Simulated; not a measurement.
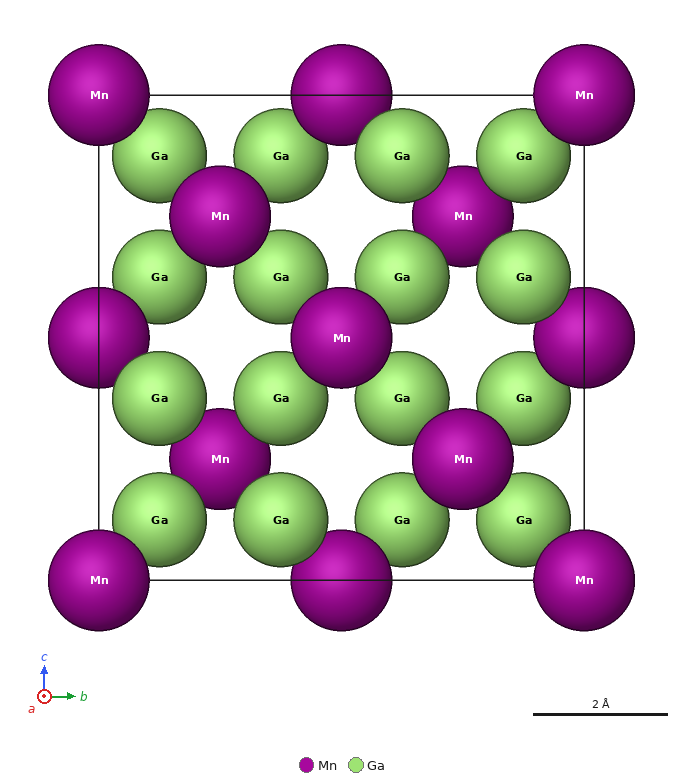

**Figure 1.** The input geometry (spheres-only view of the cell 4 times as large as that of the calculation, set on its symmetry axes, along the a axis).

Single-point calculation, with input and output: MnGa2

MnGa2 (Fd-3m, 6 atoms in the cell), computed with DFT PBE, scalar-relativistic, plane waves, PAW, spin-polarised.

The structure was made by swapping elements on the sites of another compound; it need not be a known phase. It belongs to a series of runs on one base structure; here: cubic Laves (C15) type (Fd-3m, No. 227). Figures and captions count atoms from 1; the log counts them from 0 in places.

### What the program printed
```
Engine: dft, x86_64-unknown-linux-gnu
Pseudopotentials: kind: paw
Pseudopotential: Mn, paw, valence charge 15, recommended cutoff 420 eV (normal), Mn.paw
Pseudopotential: Ga, paw, valence charge 13, recommended cutoff 420 eV (normal), Ga.paw
Functional definition: PBE
  parameter kappa = 0.804
  parameter beta = 0.06672455060314922
  exchange = pbe_x(kappa = kappa, mu = beta*pi^2/3)
  correlation = pbe_c(beta = beta)
Crystal: 6 atoms, lattice volume = 97.189 Å³
Basis set: ecut = 420 eV, 1917 PW (Γ), exchange–correlation on 72×72×72 points (8 copies of the dense FFT grid, shifted against one another)
Bands: 54, of which v1, the nominal top of the filled ones, is band 41 counted from 1 (40 counted from 0)
Symmetry: 48 space group operations
Space group: Fd-3m (ITA 227), of the structure as read, at distance tolerance 4.6e-5 Å
Magnetic group: BNS 227.128 (UNI 1630), of the structure as read, at distance tolerance 4.6e-5 Å
k-points: 8 of 64
Non-local potential: Mn, projectors of the file, l = 0: 3, l = 1: 2, l = 2: 3, l = 3: 1
Non-local potential: Ga, projectors of the file, l = 0: 2, l = 1: 2, l = 2: 3, l = 3: 1
PAW form: soft (Blöchl's): semilocal exchange-correlation on the pseudo side does not see the compensation charge
PAW one-centre angular grid: Mn, 590 points (default); XC on 64 Gauss nodes
PAW one-centre angular grid: Ga, 590 points (default); XC on 64 Gauss nodes
Initial density: superposition of atomic densities (chi_scale 0.1, normalization cell)
Starting moments: Σ|m| = 8 μB on 2 of 6 sites
Initial wavefunctions: pseudopotential atomic-orbital guess
Functional: x = pbe(κ = 0.804, μ = 0.2195149727645171), c = pbe(β = 0.06672455060314922)
SCF iter   1: F=—  HF=-22928.647870 eV  |F-HF|=—  |Δ(HF+E_count)|=         —  Δρ=4.79e-2 (↑2.51e-2 ↓4.79e-2)  dr2=5.36e0  dr2_m=2.26e-1  M=6.355 μB ∫|m|=7.285 μB  β_m=0.30  ethr=3.10e-3  ⟨swp⟩=5.2  Hψ=2737  notcnv=0  defer=5
preconditioner: auto → Resta (q_TF=auto, 2.652 Å⁻¹)  ε∞=6.2  [insulator: Δε(μ)=0.207 eV  Ē_g=13.387 eV  σ=0.100 eV  W_gap=0.68  n_scr=26 (ndim 8)  ℏωp=30.6 eV  f_vac=0.000  D(μ)=4.50/eV (n_scr^D=50)  ε∞_Penn≈6.2]
spin=Collinear: Resta preconditioning applied to the charge; magnetization (m = ρ↑ − ρ↓) channel mixes plain (no charge-response kernel on spin).
SCF iter   2: F=—  HF=-22928.180330 eV  |F-HF|=—  |Δ(HF+E_count)|=   4.68e-1  Δρ=1.98e-2 (↑1.98e-2 ↓1.25e-2)  dr2=7.76e-1  dr2_m=3.74e-2  M=7.257 μB ∫|m|=7.911 μB  β_m=0.30  ethr=3.10e-3  ⟨swp⟩=2.8  Hψ=1313  notcnv=0  defer=67
Mixer restart at iter 2: flushing history
preconditioner: auto → Kerker (q_TF=auto, 2.652 Å⁻¹)  [metal: Δε(μ)=0.037 eV  Ē_g=13.970 eV  σ=0.100 eV  W_gap=0.21  n_scr=26 (ndim 8)  ℏωp=30.6 eV  f_vac=0.000  D(μ)=8.34/eV (n_scr^D=112)]
spin=Collinear: Kerker preconditioning applied to the charge; magnetization (m = ρ↑ − ρ↓) channel mixes plain (no charge-response kernel on spin).
spin-set hold released at iteration 2 (the charge has settled, or the pull on large starting moments outlasts its swing): the magnetisation degrees of freedom join the quasi-Newton model from the next iteration; the mixer history was flushed
SCF iter   3: F=—  HF=-22928.096842 eV  |F-HF|=—  |Δ(HF+E_count)|=   8.35e-2  Δρ=1.44e-2 (↑1.01e-2 ↓1.44e-2)  dr2=2.38e-1  dr2_m=6.36e-2  M=6.788 μB ∫|m|=7.732 μB  β_m=0.34  ethr=9.46e-4  ⟨swp⟩=2.5  Hψ=1210  notcnv=0  defer=67
SCF iter   4: F=—  HF=-22928.099512 eV  |F-HF|=—  |Δ(HF+E_count)|=   2.67e-3  Δρ=9.45e-3 (↑8.52e-3 ↓9.45e-3)  dr2=1.09e-1  dr2_m=3.39e-2  M=6.778 μB ∫|m|=7.748 μB  β_m=0.26  ethr=2.91e-4  ⟨swp⟩=2.0  Hψ=954  notcnv=0  defer=67
SCF iter   5: F=—  HF=-22928.106060 eV  |F-HF|=—  |Δ(HF+E_count)|=   6.55e-3  Δρ=5.56e-3 (↑5.56e-3 ↓4.88e-3)  dr2=4.23e-2  dr2_m=9.87e-3  M=6.743 μB ∫|m|=7.751 μB  β_m=0.53  ethr=1.32e-4  ⟨swp⟩=1.1  Hψ=801  notcnv=0  defer=67
SCF iter   6: F=—  HF=-22928.106600 eV  |F-HF|=—  |Δ(HF+E_count)|=   5.40e-4  Δρ=2.17e-3 (↑8.37e-4 ↓2.17e-3)  dr2=3.99e-3  dr2_m=1.67e-3  M=6.715 μB ∫|m|=7.758 μB  β_m=0.75  ethr=5.16e-5  ⟨swp⟩=2.0  Hψ=1461  notcnv=0  defer=67
SCF iter   7: F=—  HF=-22928.107101 eV  |F-HF|=—  |Δ(HF+E_count)|=   5.00e-4  Δρ=7.06e-4 (↑3.39e-4 ↓7.06e-4)  dr2=9.63e-4  dr2_m=6.74e-5  M=6.718 μB ∫|m|=7.757 μB  β_m=0.87  ethr=4.86e-6  ⟨swp⟩=1.2  Hψ=818  notcnv=0  defer=67
SCF iter   8: F=—  HF=-22928.107095 eV  |F-HF|=—  |Δ(HF+E_count)|=   5.44e-6  Δρ=1.12e-4 (↑1.12e-4 ↓7.22e-5)  dr2=2.06e-5  dr2_m=8.32e-7  M=6.717 μB ∫|m|=7.757 μB  β_m=0.94  ethr=1.17e-6  ⟨swp⟩=2.5  Hψ=1170  notcnv=0  defer=67
SCF iter   9: F=—  HF=-22928.107096 eV  |F-HF|=—  |Δ(HF+E_count)|=   8.92e-7  Δρ=4.03e-5 (↑4.03e-5 ↓1.52e-5)  dr2=1.55e-6  dr2_m=2.84e-7  M=6.718 μB ∫|m|=7.757 μB  β_m=0.94  ethr=2.51e-8  ⟨swp⟩=2.2  Hψ=1384  notcnv=0  defer=67
SCF iter  10: F=—  HF=-22928.107096 eV  |F-HF|=—  |Δ(HF+E_count)|=   1.89e-8  Δρ=9.81e-6 (↑7.98e-6 ↓9.81e-6)  dr2=3.66e-7  dr2_m=2.16e-9  M=6.718 μB ∫|m|=7.757 μB  β_m=0.97  ethr=1.88e-9  ⟨swp⟩=2.1  Hψ=1391  notcnv=0  defer=67
SCF iter  11: F=-22928.107096 eV  HF=-22928.107096 eV  |F-HF|=1.40e-8  |Δ(HF+E_count)|=   4.05e-8  Δρ=2.56e-6 (↑2.56e-6 ↓1.92e-6)  dr2=1.64e-8  dr2_m=5.27e-10  M=6.718 μB ∫|m|=7.757 μB  ethr=1.22e-10  ⟨swp⟩=9.1  Hψ=3386  notcnv=0
SCF 1 converged in 11 iterations: F = -22928.107096 eV  dr2 = 1.64e-8
  greatest PAW one-centre occupation: 1.002 electrons in one spin orbital (limit 2), on the Mn atom at site 1 (counted from 0), in its partial waves of l = 1
```

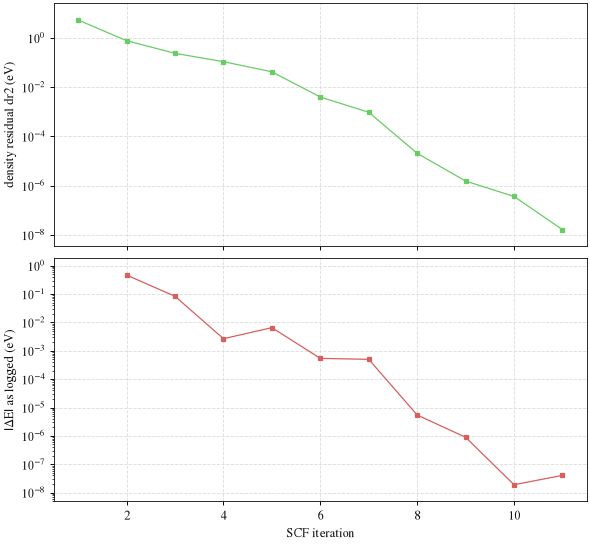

**Figure 2.** Convergence of the self-consistent field: density residual dr2 and size of the energy change against the SCF iteration. The residual falls at every step.

```
SCF converged after 11 iterations
Magnetization: 6.7177 μB (44.3589 up, 37.6411 down)
Absolute magnetization: 7.7655 μB (∫|ρ↑−ρ↓|, with the PAW one-centre terms)
Spin contamination: 0.5040 ħ² per cell (⟨S²⟩ above its minimum at these occupations)
Per-site moments (μB) at R_I (Å): [(3.553174913589208, 1.2481194220428136), (3.5531749135892077, 1.2481194220428136), (-0.05264054868250087, 1.0643998195075135), (-0.052640548682500836, 1.0643998195075135), (-0.05264054868250138, 1.0643998195075135), (-0.05264054868250092, 1.0643998195075135)]
Free energy (F): -22928.107096 eV
Harris-Foulkes:  -22928.107096 eV  (|F-HF|=1.40e-8)
Internal energy: -22928.081768 eV  (E = F + TS)
E sigma→0 (E₀):  -22928.094432 eV
Entropy (-TS):   -0.025328 eV (-4.221 meV/atom)
Fermi energy:    12.575911 eV
--- Per-component energies (eV) ---
  E_band       = -573.555381
  E_kinetic    = 1069.065022
  E_local      = -10829.604723  (includes V_loc(G=0)·N_el)
  E_nonlocal   = 2194.224911
  E_hartree    = 4883.019637
  E_xc         = -501.336272
  E_vxc        = -519.639336  (∫ρ·V_xc dr)
  E_paw        = -10562.646409  (= ΣΔE_a)
  E_vpaw       = -2253.649635  (= ΣTr[D̂ρ^β])
  E_aug_tail   = -0.000462  (compensation charges beyond the density's cutoff)
  E_ewald      = -9180.803471
  E_smearing   = -0.025328  (= −TS)
  E_closure    = 0.000000  (closes the sum)
  Σ components = -22928.107096   (vs F -22928.107096, Δ=0.00e0)
--- Forces (eV/Å), atoms counted from 1 ---
  atom   1  Mn    -0.00000000     0.00000000     0.00000000
  atom   2  Mn     0.00000000    -0.00000000     0.00000000
  atom   3  Ga     0.00000000    -0.00000000     0.00000000
  atom   4  Ga     0.00000000     0.00000000     0.00000000
  atom   5  Ga     0.00000000    -0.00000000    -0.00000000
  atom   6  Ga     0.00000000     0.00000000     0.00000000
  max |Σ_I F_I| component: 1.73e-18 eV/Å
--- Stress (GPa, compression-positive) ---
       -1.169244       0.000000      -0.000000
       -0.000000      -1.169244       0.000000
       -0.000000      -0.000000      -1.169244
  P = ⅓ Tr σ = -1.1692 GPa (-11.692 kbar)
--- Band table (eV; the first three rows and the last of 16) ---
  k-point 0 ↑: bands = ["-68.4538", "-68.4500", "-37.2171", "-37.2171", "-37.2171", "-37.2016", "-37.2016", "-37.2016", "-3.4720", "-3.1393", "-3.1393", "-3.1393", "-3.0557", "-3.0557", "-2.8216", "-2.8216", "-2.8216", "-2.5871", "-2.5871", "-2.5871", "-2.5680", "-2.5680", "-2.5584", "-2.5584", "-2.5584", "-2.3426", "-2.3426", "-2.3426", "0.8115", "7.4185", "8.7280", "8.7280", "8.7280", "8.7506", "8.7506", "8.7506", "8.9641", "8.9641", "10.5724", "10.5724", "11.3076", "11.3076", "11.3076", "12.0180", "12.0598", "12.0598", "12.0598", "14.5316", "14.5316", "15.1409", "15.1409", "15.1409", "16.8856", "22.8695"]
  k-point 1 ↑: bands = ["-68.4534", "-68.4504", "-37.2178", "-37.2178", "-37.2165", "-37.2023", "-37.2010", "-37.2010", "-3.3857", "-3.1127", "-3.0938", "-3.0938", "-2.9968", "-2.9968", "-2.8201", "-2.7901", "-2.7901", "-2.6597", "-2.6258", "-2.6258", "-2.5881", "-2.5763", "-2.5763", "-2.5640", "-2.5640", "-2.4413", "-2.4413", "-2.3426", "1.2677", "5.4346", "7.9473", "7.9473", "7.9514", "9.0582", "9.0582", "9.5703", "9.5703", "9.9188", "10.5542", "10.5542", "10.9029", "11.3640", "11.3640", "11.9677", "11.9677", "12.4338", "13.6376", "13.6376", "13.8188", "15.5300", "17.8458", "17.8458", "19.4273", "19.6462"]
  k-point 2 ↑: bands = ["-68.4528", "-68.4509", "-37.2184", "-37.2184", "-37.2158", "-37.2031", "-37.2004", "-37.2004", "-3.2948", "-3.0715", "-3.0715", "-3.0278", "-2.8250", "-2.8181", "-2.8072", "-2.8072", "-2.7888", "-2.7888", "-2.6879", "-2.6879", "-2.6340", "-2.6340", "-2.5890", "-2.5747", "-2.5747", "-2.5391", "-2.5391", "-2.3426", "2.1585", "3.6769", "7.6295", "7.6295", "7.7604", "9.3687", "9.3687", "9.7553", "9.7980", "9.7980", "10.4870", "10.4870", "10.7243", "11.1510", "11.1510", "11.5229", "11.5229", "13.4892", "15.5943", "15.6399", "15.8801", "15.8801", "15.9835", "15.9835", "20.0042", "20.6850"]
  k-point 7 ↓: bands = ["-64.6980", "-64.6980", "-33.5390", "-33.5390", "-33.5265", "-33.5265", "-33.5141", "-33.5141", "-3.0692", "-3.0692", "-3.0480", "-3.0480", "-2.8691", "-2.8691", "-2.8467", "-2.8467", "-2.7478", "-2.7478", "-2.7251", "-2.7251", "-2.6722", "-2.6722", "-2.6062", "-2.6062", "-2.5709", "-2.5709", "-2.5309", "-2.5309", "3.1291", "3.1291", "6.1031", "6.1031", "10.4968", "10.4968", "10.6170", "10.6170", "12.5685", "12.5685", "13.1542", "13.1542", "13.5258", "13.5258", "14.2352", "14.2352", "14.5647", "14.5647", "16.3402", "16.3402", "16.8904", "16.8904", "19.2183", "19.2183", "19.8346", "19.8346"]
--- Löwdin populations: 6 sites ---
  site symbol       q [e]    m [muB]
     0     Mn     14.1860     3.6738
     1     Mn     14.1860     3.6738
     2     Ga     13.3248    -0.1546
     3     Ga     13.3248    -0.1546
     4     Ga     13.3248    -0.1546
     5     Ga     13.3248    -0.1546
  spilling = 0.004009 (of n_electrons = 82.000000)
```

### File populations.tsv
```
# site	symbol	l	j	q_up	q_dn
# orbitals = lowdin
# n_electrons = 82.000000
# spilling = 0.004009
0	Mn	0_3S	-	0.998737	0.998891
0	Mn	0_4S	-	0.232615	0.188172
0	Mn	1_3P	-	2.997637	2.997505
0	Mn	2_3D	-	4.700890	1.071560
1	Mn	0_3S	-	0.998737	0.998891
1	Mn	0_4S	-	0.232615	0.188172
1	Mn	1_3P	-	2.997637	2.997505
1	Mn	2_3D	-	4.700890	1.071560
2	Ga	0_4S	-	0.529357	0.544470
2	Ga	1_4P	-	1.064718	1.204471
2	Ga	2_3D	-	4.991059	4.990743
3	Ga	0_4S	-	0.529357	0.544470
3	Ga	1_4P	-	1.064718	1.204471
3	Ga	2_3D	-	4.991059	4.990743
4	Ga	0_4S	-	0.529357	0.544470
4	Ga	1_4P	-	1.064718	1.204471
4	Ga	2_3D	-	4.991059	4.990743
5	Ga	0_4S	-	0.529357	0.544470
5	Ga	1_4P	-	1.064718	1.204471
5	Ga	2_3D	-	4.991059	4.990743
```

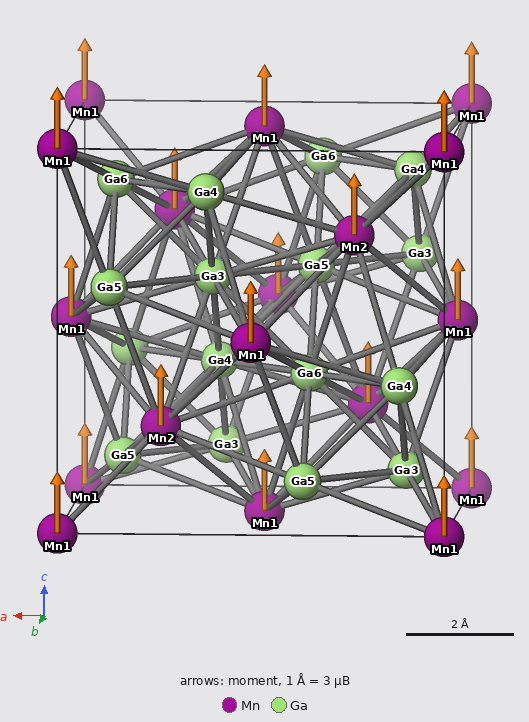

**Figure 3.** Magnetic moments of the sites as orange arrows (ball-and-stick view of the cell 4 times as large as that of the calculation, set on its symmetry axes, seen at an oblique angle; atoms are numbered from 1 in the order of the input); small moments hardly show. The run is collinear, so the axis drawn is arbitrary. Site moments: Mn1, Mn2 (3.55 μB); all 4 Ga atoms (−0.05 μB). They are counted near the atoms and needn't add up to the moment of the cell.

This output came from the following input.

### Input file
```yaml
crystal:
  lattice:
    - [0.0, 3.6491846316, 3.6491846316]
    - [3.6491846316, 0.0, 3.6491846316]
    - [3.6491846316, 3.6491846316, 0.0]
  atoms:
    - { symbol: Mn, position: [0.0, 0.0, 0.0], spin: 4.0 }
    - { symbol: Mn, position: [0.25, 0.25, 0.25], spin: 4.0 }
    - { symbol: Ga, position: [0.625, 0.625, 0.625] }
    - { symbol: Ga, position: [0.125, 0.625, 0.625] }
    - { symbol: Ga, position: [0.625, 0.625, 0.125] }
    - { symbol: Ga, position: [0.625, 0.125, 0.625] }
basis:
  ecutwfc: 420
kpoints:
  mp_grid: { grid: [4, 4, 4] }
hamiltonian:
  xc: pbe
scf:
  occupations: { method: gaussian, width: 0.1 }
  lower_state_search: "off"
output:
  forces: true
  stress: true
  eigenvalues: true
  populations: true
magnetization:
  spin_polarized: true
```

Command:
```bash
dft run input.yaml --threads 1 --pin off --max-ram 2560MiB --backend cpu --events-out ev --progress --plain --runs-dir out
```

### Summary

- outcome: converged
- space group (tolerance 0.01 Å): Fd-3m (227)
- electrons treated: 82
- free energy: −22928.1071 eV
- Fermi energy: 12.576 eV
- gap on the k-point mesh: none (metallic)
- net moment of the cell: 6.72 μB
- integrated absolute moment: 7.77 μB
- pressure: −1.17 GPa
- largest force (length of the vector): under 0.001 eV/Å
- hardware: 1 thread of Intel Xeon (Granite Rapids), 192 GiB of memory available, shared host
- wall time: 3.6 s
- peak memory: 0.45 GiB
